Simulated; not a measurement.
# 1T-SnS₂ 3 layers: electron bands in an electric field

1T-SnS₂ 3 layers, with a = 3.668 Å in the plane. Calculated with the PBE functional (a plane-wave cutoff of 420 eV and 18 × 18 × 1 k-points). The field stands at right angles to the layer. Each panel has its zero at its own valence-band top.

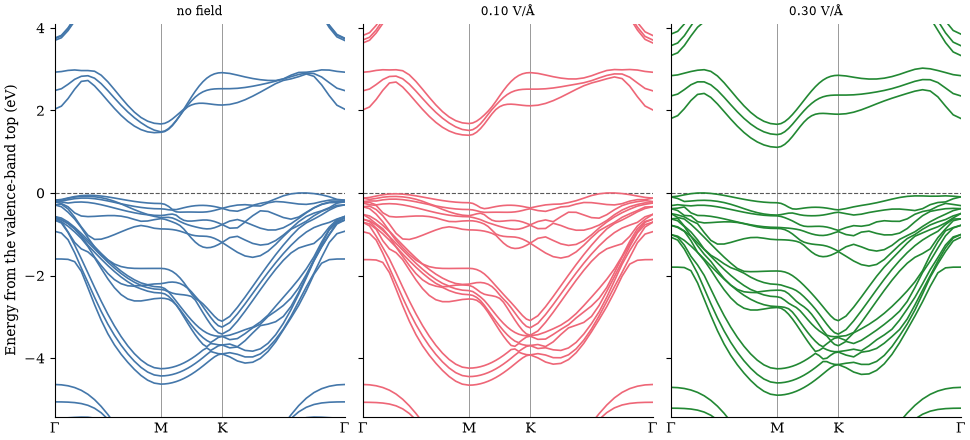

| field | gap on the path (eV) | smallest vertical gap (eV) | valence top | conduction bottom |
| --- | --- | --- | --- | --- |
| no field | 1.46 | 1.71 | between Γ and K (about 31 % of the way from Γ) | between M and Γ (about 6 % of the way from M) |
| 0.10 V/Å | 1.40 | 1.63 | between Γ and K (about 31 % of the way from Γ) | M |
| 0.30 V/Å | 1.11 | 1.34 | between Γ and M (about 31 % of the way from Γ) | M |

The gap on this path is largest with no field, 1.46 eV, and smallest with 0.30 V/Å, 1.11 eV. PBE as a rule gives too small a gap, so the measured one is probably larger. Spin–orbit coupling is left out.

What the underlying runs cost (PBE-D3(BJ), SnS2, 9 atoms, k-mesh 18×18×1, cutoff 420 eV), all on 4 threads of Arm Neoverse V2, shared host:

| run | runs | wall time |
| --- | --- | --- |
| SCF, bands and DOS | 1 | 42 s |
| SCF and bands | 2 | 40 to 43 s each |
